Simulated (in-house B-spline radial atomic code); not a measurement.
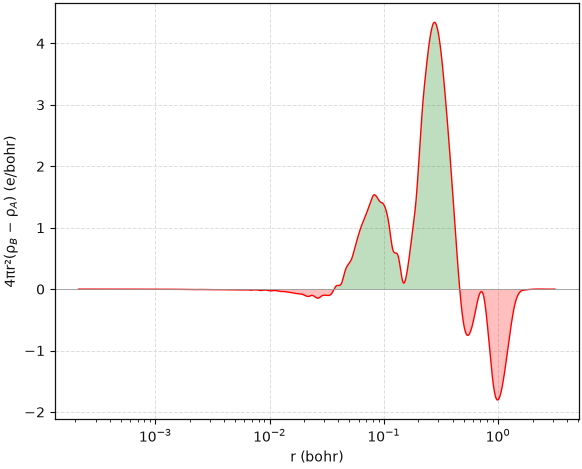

The Pu⁶⁹⁺ ion was computed in two configurations: [Ar] 3d6 4d1 (3d5/2: 6, 4d5/2: 1); [Ar] 3d6 7g1 (3d3/2: 1, 3d5/2: 5, 7g7/2: 1). All numbers are computed, not measured: Dirac-Hartree-Fock, average of configuration, Fermi nucleus, basis-set limit (an in-house B-spline radial code).

The plot shows the radial density of run B less that of run A; on the logarithmic r axis, areas aren't charges.

Question: Assign A and B and describe the change of the density.

Answer: A is [Ar] 3d6 7g1 (3d3/2: 1, 3d5/2: 5, 7g7/2: 1); B is [Ar] 3d6 4d1 (3d5/2: 6, 4d5/2: 1). B holds 0.85 electrons more than A where the difference is positive (most at r = 0.28 bohr) and 0.85 electrons fewer where it is negative (most at r = 0.99 bohr), with no net change. The energy of B less that of A is −2936 eV.

Cost: of two timed runs behind this, the shorter took 0.52 s of wall time and the longer 0.81 s, on one thread (processor not recorded).
